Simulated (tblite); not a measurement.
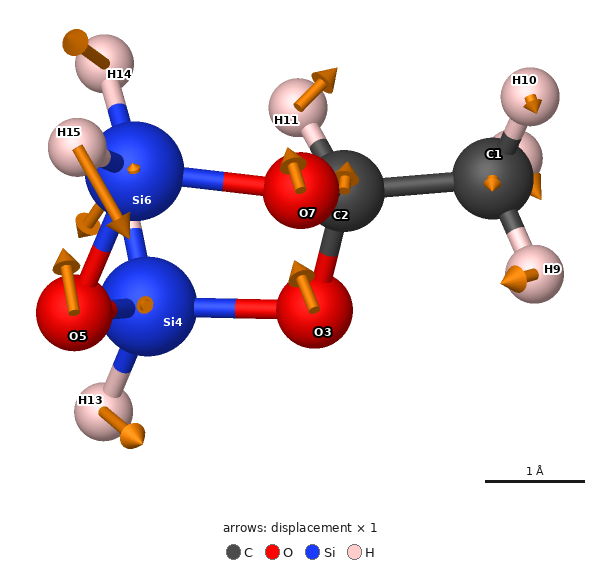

A relaxation of C2H8O3Si2. The starting structure is drawn; orange arrows show the displacements, at their true length. The two geometries are superimposed by the best rigid fit.

A ball-and-stick model, seen from a free direction.

Level of theory: GFN2-xTB geometry optimisation, gas phase in tblite 0.8.0. 

### Atoms of which element are displaced furthest, and by how much?

Hydrogen: up to 1.09 Å, against 0.79 Å for oxygen.

### Describe the change and its energy.

The atom that moves furthest after the best rigid fit is an H atom (1.09 Å). Largest moves by element: H 1.09 Å, O 0.79 Å, C 0.38 Å, Si 0.17 Å. Some distances before and after: O–Si 1.734 → 1.627 Å, O–Si 1.709 → 1.627 Å, C–H 1.111 → 1.086 Å, H–Si 1.479 → 1.457 Å. Among the angles between lasting bonds that change: Si–O–Si 101.5° → 123.6°, C–O–Si 106.1° → 127.7°, C–O–Si 107.8° → 127.6°. Among other motions, torsion angles change about O–Si by about 65°, O–Si by about 65°, O–Si by about 50°. After 86 geometry steps the energy has fallen by 36.1 kcal/mol. The run took 0.58 s on 1 thread of Arm Neoverse V1, with other jobs on the host.
